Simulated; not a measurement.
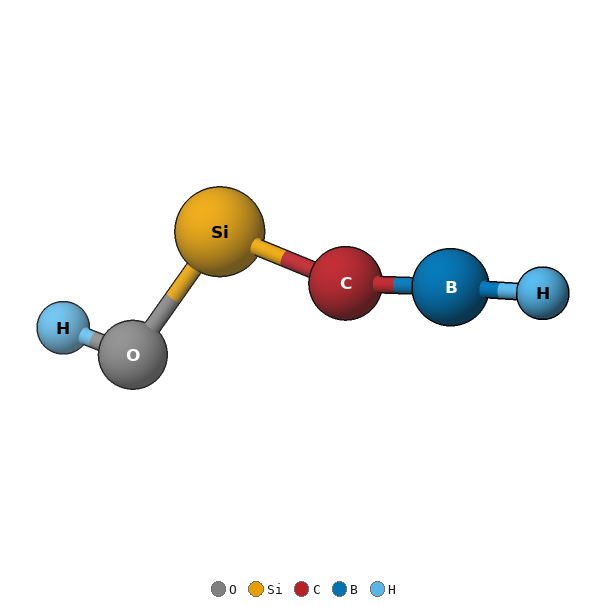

Charge −1, singlet. Computed geometry: PBE0-D4/def2-TZVPD optimisation. No frequency run is at hand to confirm it as a minimum. Level of theory: RKS PBE0-D4/def2-TZVPPD.

Q: What is the HOMO energy (Kohn–Sham orbital)?

A: −0.70 eV.

Timing: the PBE0-D4/def2-TZVPPD run behind this (6 atoms in its input) took 3.3 s of wall time on 2 threads of Arm Neoverse V1. The host was shared, and the program was a development build.
